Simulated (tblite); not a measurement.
C5H13OPSi2: geometry relaxation

The run: geometry relaxation of C5H13OPSi2. Method and program: GFN2-xTB geometry optimisation, gas phase (tblite 0.8.0).

It belongs to a series of runs on one base structure; here: constitutional isomer.

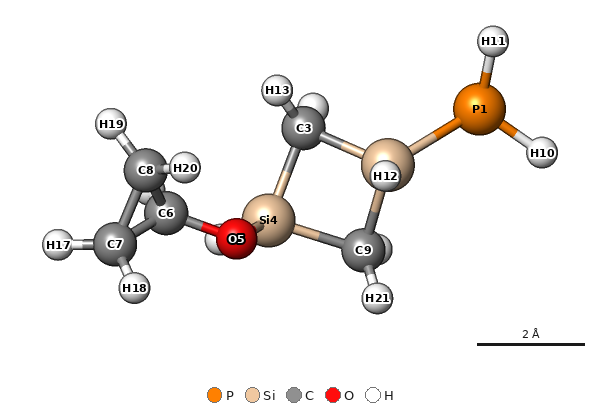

*The structure as given in the input (ball-and-stick view, seen at a tilt; atoms are numbered from 1 in the order of the input).*

## Key numbers

| quantity | value |
| --- | --- |
| outcome | converged |
| total energy | −744.4453 eV |
| hardware | 1 CPU thread, shared host |
| wall time | 3.5 s |
| peak memory | 0.18 GiB |

## The input
```
{"job": {"kind": "relax", "xc": "GFN2-xTB", "basis": "xTB"}, "charge": 0, "multiplicity": 1}
P      3.991100     1.364500    -0.453400
Si     2.031500     0.653200     0.200500
C      0.931800     0.336100    -1.277200
Si     0.243900    -1.104300    -0.325500
O     -0.988100    -0.543100     0.742200
C     -2.170700    -0.508500    -0.024900
C     -3.485700    -0.586600     0.683100
C     -3.010600     0.756700     0.131500
C      1.922100    -1.202400     0.521700
H      5.085700     0.951600     0.385500
H      4.008800     2.763100    -0.796300
H      1.361200     1.379000     1.280700
H      0.217800     1.165800    -1.457000
H      1.553800     0.016600    -2.149000
H     -0.132000    -2.258400    -1.108400
H     -2.036000    -0.836100    -1.045600
H     -4.345900    -1.020800     0.149900
H     -3.485100    -0.685900     1.809400
H     -3.475500     1.117000    -0.814800
H     -2.703800     1.499700     0.906400
H      1.871100    -1.455400     1.594500
H      2.604200    -1.782300    -0.110300
```

The first line tells a small driver script what to run in tblite; the rest is the geometry in Å.

Run as:
```bash
OMP_NUM_THREADS=1 python <driver script> task.json out
```

## Log
```
step      E/eV     max force
  0    -742.64549    2.672
  1    -743.07485    1.720
  2    -743.44696    1.861
  3    -743.67215    1.398
  4    -743.92815    0.989
  5    -744.00156    0.649
  6    -744.05734    0.460
  7    -744.07163    0.434
  8    -744.09455    0.370
  9    -744.11775    0.389
 10    -744.14244    0.389
 11    -744.16249    0.289
 12    -744.18345    0.344
 13    -744.20768    0.425
 14    -744.23139    0.470
 15    -744.24849    0.336
 16    -744.25930    0.171
 17    -744.26683    0.160
 18    -744.27238    0.175
 19    -744.27750    0.175
 20    -744.28380    0.172
 21    -744.29216    0.206
 22    -744.30186    0.201
 23    -744.31119    0.217
 24    -744.31994    0.211
 25    -744.32900    0.236
 26    -744.33829    0.190
 27    -744.34677    0.189
 28    -744.35312    0.177
 29    -744.35775    0.169
 30    -744.36237    0.188
 31    -744.36746    0.179
 32    -744.37236    0.179
 33    -744.37665    0.153
 34    -744.38048    0.181
 35    -744.38425    0.207
 36    -744.38817    0.194
 37    -744.39174    0.130
 38    -744.39434    0.103
 39    -744.39611    0.105
 40    -744.39808    0.100
 41    -744.40065    0.124
 42    -744.40309    0.147
 43    -744.40622    0.124
 44    -744.40896    0.109
 45    -744.41124    0.105
 46    -744.41332    0.107
 47    -744.41553    0.115
 48    -744.41782    0.103
 49    -744.41965    0.086
 50    -744.42070    0.049
 51    -744.42122    0.047
 52    -744.42158    0.037
 53    -744.42195    0.039
 54    -744.42234    0.043
 55    -744.42272    0.035
 56    -744.42301    0.034
 57    -744.42322    0.035
 58    -744.42340    0.033
 59    -744.42359    0.030
 60    -744.42378    0.028
 61    -744.42395    0.029
 62    -744.42409    0.033
 63    -744.42425    0.035
 64    -744.42440    0.031
 65    -744.42454    0.022
 66    -744.42465    0.020
 67    -744.42474    0.018
 68    -744.42481    0.023
 69    -744.42490    0.024
 70    -744.42501    0.025
 71    -744.42513    0.026
 72    -744.42523    0.022
 73    -744.42531    0.016
 74    -744.42538    0.020
 75    -744.42547    0.032
 76    -744.42558    0.041
 77    -744.42571    0.035
 78    -744.42584    0.026
 79    -744.42597    0.028
 80    -744.42610    0.031
 81    -744.42625    0.039
 82    -744.42644    0.031
 83    -744.42664    0.034
 84    -744.42685    0.045
 85    -744.42711    0.050
 86    -744.42749    0.052
 87    -744.42803    0.075
 88    -744.42877    0.088
 89    -744.42965    0.069
 90    -744.43044    0.056
 91    -744.43106    0.048
 92    -744.43162    0.054
 93    -744.43220    0.058
 94    -744.43279    0.064
 95    -744.43315    0.076
 96    -744.43381    0.062
 97    -744.43430    0.052
 98    -744.43517    0.063
 99    -744.43562    0.080
100    -744.43641    0.066
101    -744.43698    0.049
102    -744.43746    0.046
103    -744.43788    0.051
104    -744.43822    0.052
105    -744.43851    0.039
106    -744.43872    0.028
107    -744.43896    0.030
108    -744.43910    0.030
109    -744.43936    0.028
110    -744.43957    0.028
111    -744.43979    0.027
112    -744.44002    0.032
113    -744.44027    0.033
114    -744.44051    0.031
115    -744.44066    0.035
116    -744.44082    0.023
117    -744.44093    0.019
118    -744.44112    0.022
119    -744.44119    0.020
120    -744.44127    0.017
121    -744.44132    0.018
122    -744.44138    0.017
123    -744.44146    0.018
124    -744.44154    0.022
125    -744.44161    0.021
126    -744.44167    0.019
127    -744.44174    0.016
128    -744.44181    0.015
129    -744.44187    0.016
130    -744.44192    0.015
131    -744.44198    0.014
132    -744.44204    0.017
133    -744.44210    0.017
134    -744.44214    0.019
135    -744.44219    0.020
136    -744.44225    0.017
137    -744.44231    0.020
138    -744.44239    0.020
139    -744.44247    0.017
140    -744.44254    0.018
141    -744.44259    0.017
142    -744.44264    0.019
143    -744.44269    0.016
144    -744.44273    0.013
145    -744.44277    0.012
146    -744.44280    0.011
147    -744.44284    0.014
148    -744.44288    0.011
149    -744.44292    0.012
150    -744.44295    0.012
151    -744.44298    0.016
152    -744.44302    0.022
153    -744.44309    0.025
154    -744.44318    0.024
155    -744.44329    0.020
156    -744.44341    0.020
157    -744.44353    0.020
158    -744.44364    0.026
159    -744.44373    0.034
160    -744.44387    0.031
161    -744.44406    0.027
162    -744.44427    0.026
163    -744.44448    0.030
164    -744.44459    0.054
165    -744.44475    0.035
166    -744.44484    0.022
167    -744.44492    0.016
168    -744.44498    0.018
169    -744.44503    0.016
170    -744.44508    0.015
171    -744.44514    0.019
172    -744.44519    0.016
173    -744.44524    0.013
174    -744.44527    0.019
175    -744.44530    0.011
176    -744.44532    0.007
```

## Trajectory as extended XYZ (Å, eV, eV/Å), 5 of the 177 frames kept, from step=0 to step=176
```
22
Properties=species:S:1:pos:R:3:forces:R:3 step=0 energy=-742.64549
P     3.9911    1.3645   -0.4534    1.1270  -0.3490  -1.4710
Si    2.0315    0.6532    0.2005    0.8190   0.7730   1.0160
C     0.9318    0.3361   -1.2772   -0.3640   1.1380  -1.2590
Si    0.2439   -1.1043   -0.3255   -1.1160  -0.2090   1.3810
O    -0.9881   -0.5431    0.7422    0.9150  -1.3470  -2.1190
C    -2.1707   -0.5085   -0.0249   -0.1780   1.4960   0.9420
C    -3.4857   -0.5866    0.6831   -0.3800   0.3860   0.3600
C    -3.0106    0.7567    0.1315    0.0090  -0.2650   0.1690
C     1.9221   -1.2024    0.5217   -0.2000  -0.1790   1.0000
H     5.0857    0.9516    0.3855   -1.0270   1.1080  -0.1760
H     4.0088    2.7631   -0.7963    0.2190  -0.9760   1.1340
H     1.3612    1.3790    1.2807   -0.0600   0.1050   0.0670
H     0.2178    1.1658   -1.4570    0.6060  -0.5840  -0.6150
H     1.5538    0.0166   -2.1490   -0.8850   0.6380   0.4750
H    -0.1320   -2.2584   -1.1084   -0.2340  -0.3540  -0.0770
H    -2.0360   -0.8361   -1.0456   -0.3840  -0.2770   0.1640
H    -4.3459   -1.0208    0.1499    0.6020  -0.0320   0.5470
H    -3.4851   -0.6859    1.8094    0.0200  -0.0260  -1.5940
H    -3.4755    1.1170   -0.8148    0.3610  -0.0570   1.1540
H    -2.7038    1.4997    0.9064   -0.2500  -0.6350  -1.1150
H     1.8711   -1.4554    1.5945    0.5850  -0.3710  -0.7740
H     2.6042   -1.7823   -0.1103   -0.1850   0.0150   0.7920
22
Properties=species:S:1:pos:R:3:forces:R:3 step=44 energy=-744.40896
P     4.2702    1.0439   -0.5942   -0.0400  -0.0560   0.0300
Si    2.1457    0.7297    0.0716    0.0340  -0.0150   0.0340
C     0.9117    0.4720   -1.3694   -0.0040   0.0560  -0.0050
Si    0.2993   -1.1577   -0.5710    0.0110   0.0470  -0.0560
O    -1.0771   -1.0180    0.2741   -0.0370  -0.0340   0.0050
C    -2.3330   -0.6587   -0.1879    0.0130   0.0220  -0.0170
C    -3.4591   -0.5853    0.7955    0.0410  -0.0480  -0.0270
C    -2.8778    0.6751    0.2184   -0.0230   0.0120   0.0360
C     1.7171   -1.0327    0.6916    0.0570   0.0570   0.0370
H     4.7756    1.1208    0.6887    0.0000  -0.0510   0.0330
H     4.1443    2.4157   -0.6608   -0.0180   0.0630  -0.0580
H     1.6567    1.7542    1.0137    0.0450   0.0330   0.0110
H     0.1753    1.2632   -1.4585   -0.0990   0.0090  -0.0440
H     1.3783    0.3639   -2.3435    0.0150  -0.0380  -0.0110
H     0.2453   -2.3009   -1.4828    0.0090  -0.0090   0.0060
H    -2.5442   -1.0100   -1.1927    0.0120  -0.0210   0.0420
H    -4.4391   -0.9050    0.4725    0.0480   0.0070   0.0390
H    -3.2284   -0.8057    1.8264   -0.0230  -0.0250  -0.0420
H    -3.4559    1.2431   -0.4949    0.0390  -0.0010   0.0390
H    -2.2573    1.2589    0.8804   -0.0170   0.0700  -0.0710
H     1.4414   -1.0808    1.7381   -0.0440  -0.0770   0.0330
H     2.5003   -1.7664    0.5277   -0.0200  -0.0010  -0.0140
22
Properties=species:S:1:pos:R:3:forces:R:3 step=88 energy=-744.42877
P     4.2486    0.8838   -0.5652   -0.0080  -0.0220  -0.0040
Si    2.1209    0.7698    0.1371    0.0030   0.0270  -0.0100
C     0.8791    0.5811   -1.3138   -0.0110  -0.0180   0.0090
Si    0.3174   -1.1128   -0.6127   -0.0350   0.0710  -0.0390
O    -1.0799   -1.0818    0.2081    0.0080   0.0340   0.0170
C    -2.3474   -0.7203   -0.2099   -0.0130  -0.0250   0.0010
C    -3.4125   -0.5885    0.8316    0.0170   0.0210   0.0000
C    -2.8709    0.6370    0.1490   -0.0010  -0.0080  -0.0080
C     1.6695   -0.9977    0.7179    0.0140   0.0310   0.0090
H     4.7602    1.0733    0.7045    0.0110   0.0040   0.0000
H     4.2133    2.2422   -0.8136   -0.0040   0.0180   0.0020
H     1.7291    1.8358    1.0787    0.0200  -0.0150   0.0090
H     0.1094    1.3482   -1.3552    0.0190  -0.0340  -0.0150
H     1.3441    0.5392   -2.2961   -0.0180   0.0010   0.0460
H     0.3682   -2.2174   -1.5691   -0.0300  -0.0120  -0.0190
H    -2.6107   -1.1314   -1.1776   -0.0220  -0.0120  -0.0180
H    -4.4110   -0.9211    0.5909    0.0270   0.0100   0.0230
H    -3.1185   -0.7527    1.8565   -0.0120  -0.0220  -0.0250
H    -3.4975    1.1563   -0.5589    0.0070  -0.0110  -0.0330
H    -2.2191    1.2803    0.7183    0.0120  -0.0150   0.0190
H     1.3279   -1.0865    1.7418   -0.0150   0.0050   0.0480
H     2.4693   -1.7174    0.5808    0.0300  -0.0270  -0.0130
22
Properties=species:S:1:pos:R:3:forces:R:3 step=132 energy=-744.44204
P     4.2707    0.7460   -0.6740    0.0000   0.0020   0.0010
Si    2.2409    0.7494    0.2811   -0.0090  -0.0010   0.0070
C     0.8631    0.8158   -1.0523    0.0060   0.0090  -0.0040
Si    0.2907   -0.9463   -0.5693   -0.0030   0.0020   0.0090
O    -1.0924   -1.0524    0.2702   -0.0030   0.0050  -0.0010
C    -2.3926   -0.8782   -0.1652    0.0020   0.0010   0.0000
C    -3.4314   -0.5264    0.8501    0.0030  -0.0060   0.0050
C    -2.9905    0.4949   -0.1602    0.0120  -0.0010  -0.0120
C     1.6841   -1.0274    0.7251    0.0080   0.0030   0.0060
H     4.9523    1.0028    0.5013   -0.0060  -0.0070  -0.0060
H     4.2355    2.0870   -1.0092    0.0010   0.0010   0.0090
H     2.0723    1.7357    1.3641    0.0040  -0.0080  -0.0110
H     0.1313    1.6065   -0.9140    0.0040  -0.0050   0.0000
H     1.2405    0.9061   -2.0673   -0.0080   0.0090  -0.0040
H     0.3254   -1.8950   -1.6837   -0.0060  -0.0050   0.0050
H    -2.6590   -1.5486   -0.9762    0.0050   0.0060   0.0060
H    -4.4126   -0.9640    0.7568   -0.0100  -0.0050  -0.0030
H    -3.0984   -0.3947    1.8669    0.0090  -0.0040   0.0080
H    -3.6650    0.7676   -0.9566   -0.0010   0.0000  -0.0030
H    -2.3640    1.2994    0.1904    0.0010   0.0020  -0.0030
H     1.3610   -1.1688    1.7508   -0.0120   0.0060  -0.0050
H     2.4279   -1.7898    0.5145    0.0030  -0.0020  -0.0030
22
Properties=species:S:1:pos:R:3:forces:R:3 step=176 energy=-744.44532
P     4.2361    0.7249   -0.7939    0.0020   0.0050   0.0020
Si    2.2728    0.7876    0.2862   -0.0030  -0.0050  -0.0020
C     0.8245    0.9245   -0.9633   -0.0010   0.0020  -0.0020
Si    0.2823   -0.8652   -0.5486    0.0010   0.0010  -0.0010
O    -1.0892   -1.0383    0.2989    0.0020   0.0030  -0.0010
C    -2.3981   -0.9470   -0.1329   -0.0020  -0.0020   0.0030
C    -3.4321   -0.5029    0.8503    0.0000   0.0040   0.0010
C    -3.0351    0.3991   -0.2850   -0.0020  -0.0010   0.0020
C     1.6937   -0.9829    0.7231    0.0000   0.0010   0.0010
H     4.9927    0.6452    0.3606   -0.0020   0.0010  -0.0010
H     4.3747    2.0994   -0.8532    0.0020  -0.0030  -0.0020
H     2.2097    1.7552    1.3961    0.0010  -0.0040  -0.0010
H     0.1020    1.6999   -0.7246    0.0050  -0.0050  -0.0010
H     1.1340    1.0851   -1.9923   -0.0030   0.0030   0.0020
H     0.3273   -1.7651   -1.7024    0.0010   0.0010   0.0020
H    -2.6547   -1.7170   -0.8530    0.0000  -0.0040  -0.0040
H    -4.4028   -0.9731    0.8288    0.0040  -0.0030  -0.0010
H    -3.0855   -0.2423    1.8377   -0.0040   0.0040  -0.0030
H    -3.7288    0.5520   -1.0970    0.0010   0.0010   0.0040
H    -2.4283    1.2584   -0.0486   -0.0010  -0.0020   0.0000
H     1.3743   -1.1184    1.7509   -0.0020  -0.0010   0.0000
H     2.4202   -1.7597    0.5052    0.0000   0.0030   0.0010
```

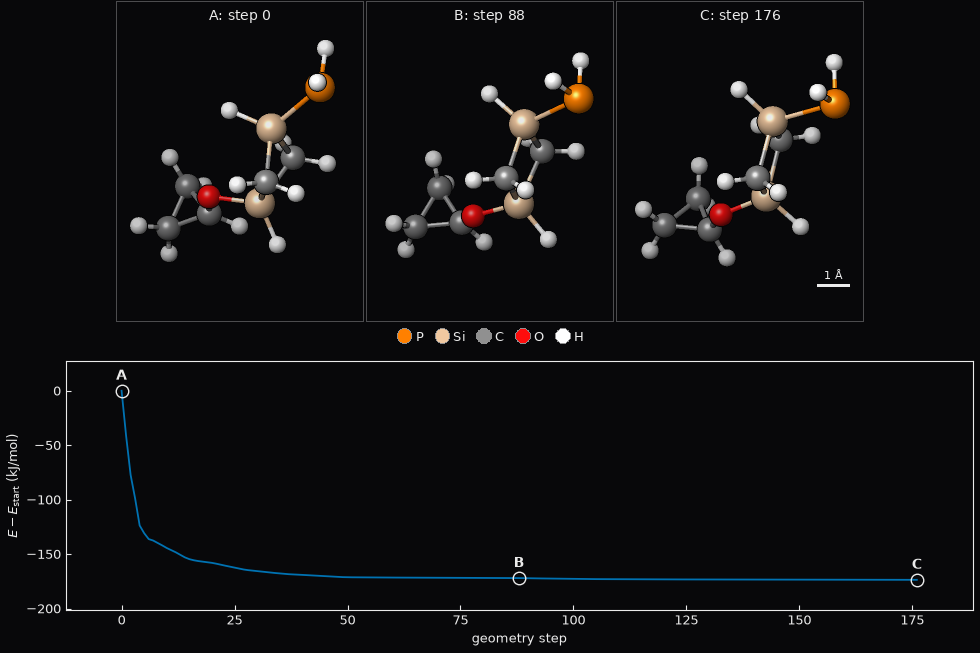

*Frames of the relaxation (ball-and-stick view, seen at a tilt) above the curves, on which the letters mark them (steps are counted from 0).*

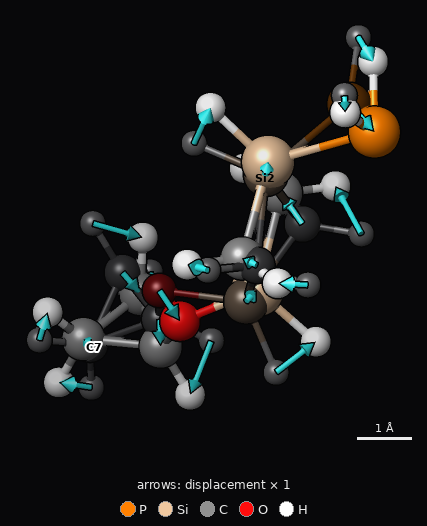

*Start (faint) and end (solid) with the displacements as teal arrows, at true length (ball-and-stick view, seen at a tilt). The two geometries are laid on each other by the best rigid fit.*

H14 moves most after the best rigid fit: 1.22 Å. By element the largest moves are H 1.22 Å, P 0.74 Å, C 0.71 Å, O 0.69 Å, Si 0.36 Å. Among the contacts that change: Si4–O5 1.724 → 1.621 Å, C3–Si4 1.858 → 1.915 Å, P1–H10 1.440 → 1.383 Å, P1–Si2 2.185 → 2.242 Å. Among the angles that change: Si4–O5–C6 105.7° → 129.1°, H10–P1–H11 114.1° → 92.2°, Si2–P1–H10 114.5° → 94.5°. After 176 geometry steps the energy has fallen by 173.7 kJ/mol. Largest force component: 2.1 eV/Å at the start, 0.005 eV/Å at the end. (Atoms are counted from 1 in the order of the input.)

Hardware used: one thread of Arm Neoverse N1. The machine was shared with other jobs.
